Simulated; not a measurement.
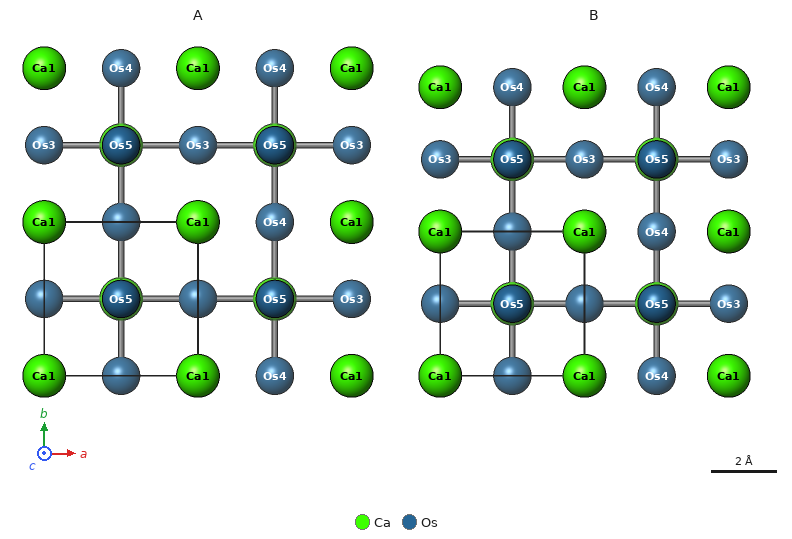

Two geometries of a crystal of Ca2Os3 (a generated structure, set up in Pm-3m) (coarse preliminary run), drawn at one scale. One is the start of a relaxation, the other its converged end. The picture is a ball-and-stick view of the cell of the calculation, repeated 2 × 2 × 1 with one cell outlined, seen along the c axis.

Level of theory: DFT PBE, scalar-relativistic, plane waves, PAW. (plane-wave cutoff 420 eV; k-point mesh 4 × 4 × 4; occupations gaussian; smearing width 0.1 eV; no spin polarisation; cell and atoms relaxed; force threshold 0.04 eV/Å; at most 70 steps)

### Which geometry has the lower energy?

Structure A is the relaxed one. The energy falls by 1.119 eV per cell of the calculation in 3 accepted moves (4 points after the start). All forces vanish by symmetry, so only the cell relaxes. Pressure: 23.29 GPa at the start and 0.12 GPa at the end. At 1 point the geometry stayed and the basis and grid were re-selected for the new cell (energy shift of 7.5 meV per cell of the calculation at most each time). No atom moves by more than 0.005 Å relative to the cell. The volume changes by +21.1 %, with a = b = c 4.461 → 4.754 Å (+6.6 %). Near-neighbour distances that change, for instance: Ca–Os 3.154 → 3.362 Å, Ca–Os 2.230 → 2.377 Å. The space group stays Pm-3m (No. 221). The run took 13 s on 1 thread of Arm Neoverse V1, on a shared host, peak memory 0.36 GiB.
